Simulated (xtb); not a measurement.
# Two attempts at doublet C3H5ClSi+

Aim: an optimisation with harmonic vibrations of doublet C3H5ClSi+ at GFN0-xTB (imaginary cutoff -100 1/cm, symmetry threshold 0.01).

Program for the calculation: xtb 6.7.1.

7 further runs of the same task are left out: 2 that didn't finish, 5 set aside as unsound or not needed.

### 1 The molecule

C3H5ClSi+ has 10 atoms, charge +1, and is taken as a doublet. SMILES of the parent species: `[SiH3]C1=C(Cl)C1`. The shape was relaxed beforehand at GFN2-xTB. The run starts from this shape.

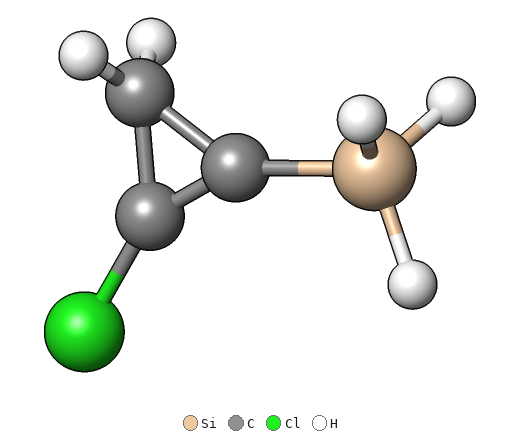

The structure, seen from a chosen angle (silicon light orange, carbon grey, chlorine green, hydrogen white).

### 2 First attempt

detailed.inp

```
$thermo
   imagthr=-100
$symmetry
   desy=0.01
$opt
   maxdispl=0.3
$end
```

struc.xyz

```xyz
9

Si    -1.65187    -0.49744     0.14867
C      0.10534     0.02932    -0.13188
C      1.11797     0.35240    -0.89189
Cl     1.78192     0.60016    -2.41198
C      1.42823     0.39213     0.55691
H     -2.31586     0.53421     0.94783
H     -2.29779    -0.64884    -1.15402
H     -1.63626    -1.76730     0.87771
H      2.03040    -0.39304     1.00023
H      1.52093     1.34739     1.06132
```

The run is started by

```
$ xtb struc.xyz --gfn0 --json -I detailed.inp -c 1 --uhf 1 --ohess tight | tee xtb.out
```

The program printed:

```text
* xtb version 6.7.1
   ID    Z sym.   atoms
    1   14 Si     1
    2    6 C      2, 3, 5
    3   17 Cl     4
    4    1 H      6-9

           -------------------------------------------------
          |                Calculation Setup                |
           -------------------------------------------------

          program call               : xtb struc.xyz --gfn0 --json -I detailed.inp -c 1 --uhf 1 --ohess tight
          coordinate file            : struc.xyz
          omp threads                :                     1

########################################################################
[WARNING] Please study the warnings concerning your input carefully
-1- prog_main_parseArguments: The use of '--gfn0' is discouraged, please use '--gfn 0' next time
########################################################################
########################################################################
[ERROR] Program stopped due to fatal error
-1- Assigned number of unpaired electrons (flag '--uhf <int>' or <int> in file '.UHF') is not consistent with the total number of electrons
########################################################################
```

Standard error:

```text
ERROR STOP
Error termination. Backtrace:
abnormal termination of xtb
```

Run time: 0.026 s. Hardware: 1 thread of Arm Neoverse V1, shared host.

### 3 Diagnosis

The program refused the input.

The log says `[ERROR] Program stopped due to fatal error`. Cause: an atom count or index doesn't match the structure.

### 4 Try two

xtb.inp

```
$chrg 1
$spin 1
$thermo
   imagthr=-100
$symmetry
   desy=0.01
$opt
   maxdispl=0.3
$end
```

coord

```
$coord
     -3.121578114033     -0.940027253160      0.280945582948  si
      0.199061860242      0.055416218605     -0.249226529946  c
      2.112664674452      0.665931927414     -1.685429723019  c
      3.367335106815      1.134141810408     -4.557977838623  cl
      2.698955984070      0.741010746345      1.052411155518  c
     -4.376343032702      1.009516262215      1.791146671609  h
     -4.342199461082     -1.226124229524     -2.180777962888  h
     -3.092090827585     -3.339712980051      1.658627737393  h
      3.836901813166     -0.742732286845      1.890160761634  h
      2.874139265001      2.546205641964      2.005600351136  h
$end
```

The run is started by

```
$ xtb coord -I xtb.inp --json --ohess tight --gfn0 -P 1 > run.log
```

The program printed (excerpt; [...] marks lines left out):

```text
* xtb version 6.7.1
[...]
          :  # basis functions                  42          :
[...]
          :  # electrons                        27          :
[...]
 Zeroth order Hamiltonian       ...        0 min,  0.000 sec ( 15.885%)
[...]
   *** GEOMETRY OPTIMIZATION CONVERGED AFTER 33 ITERATIONS ***
[...]
         ::                     SUMMARY                     ::
         :::::::::::::::::::::::::::::::::::::::::::::::::::::
         :: total energy             -13.399434980970 Eh    ::
         :: gradient norm              0.000422788477 Eh/a0 ::
         :: HOMO-LUMO gap              3.148483448702 eV    ::
         ::.................................................::
         :: H0 energy                -14.901016513864 Eh    ::
         :: repulsion energy           0.178512334830 Eh    ::
         :: electrostat energy         1.325504078897 Eh    ::
         :: -> Gsolv                   0.000000000000 Eh    ::
         ::    -> Gsasa                0.000000000000 Eh    ::
         ::    -> Gshift               0.000000000000 Eh    ::
         :: dispersion energy         -0.002434880834 Eh    ::
         :: short-range corr.          0.000000000000 Eh    ::
         :: add. restraining           0.000000000000 Eh    ::
         :: total charge               1.000000000000 e     ::
         :::::::::::::::::::::::::::::::::::::::::::::::::::::
[...]
        14        1.0000           -0.3947942             -10.7429 (HOMO)
        15                         -0.2790895              -7.5944 (LUMO)
[...]
 projected vibrational frequencies (cm⁻¹)
eigval :       -0.00    -0.00    -0.00     0.00     0.00     0.00
eigval :       49.80    94.92   146.72   271.41   317.11   381.50
eigval :      464.19   485.24   513.07   717.05   742.99   784.28
eigval :      789.57   808.92   895.23   913.76  1041.85  1388.41
eigval :     1532.42  1994.85  2002.65  2049.93  3076.06  3080.45
 reduced masses (amu)
    1:      7.59    2:     11.13    3:      4.81    4:      6.78    5:      7.59    6:      7.20
    7:      1.07    8:      5.78    9:      3.32   10:      4.05   11:      4.43   12:      5.37
[...]
          | TOTAL ENERGY              -13.399434980970 Eh   |
          | TOTAL ENTHALPY            -13.335037690604 Eh   |
          | TOTAL FREE ENERGY         -13.375593371358 Eh   |
          | GRADIENT NORM               0.000422788477 Eh/α |
[...]
```

Standard error:

```text
normal termination of xtb
```

It took 0.23 s on 1 thread of Arm Neoverse V1, shared host.

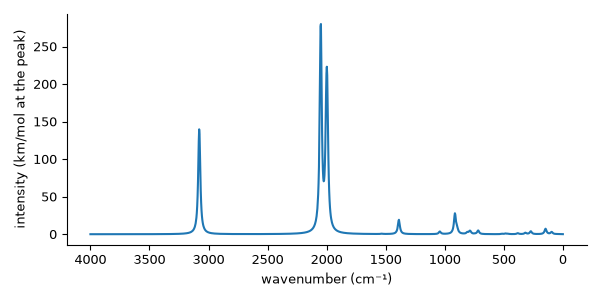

Harmonic infrared spectrum, unscaled, lines broadened by 10 cm⁻¹.

### 5 Results

Level: GFN0-xTB (imaginary cutoff -100 1/cm, symmetry threshold 0.01).

```
                      quantity         value
       total energy at the end  -13.39943 Eh
   HOMO energy (partly filled)     -10.74 eV
                   LUMO energy      -7.59 eV
             dispersion energy  -6.39 kJ/mol
mean polarisability (D4 model)    72.1 bohr³
    lowest harmonic wavenumber       50 cm⁻¹
   highest harmonic wavenumber     3080 cm⁻¹
             zero-point energy  146.8 kJ/mol
```

All 24 modes are real, so the shape is a minimum at this level.
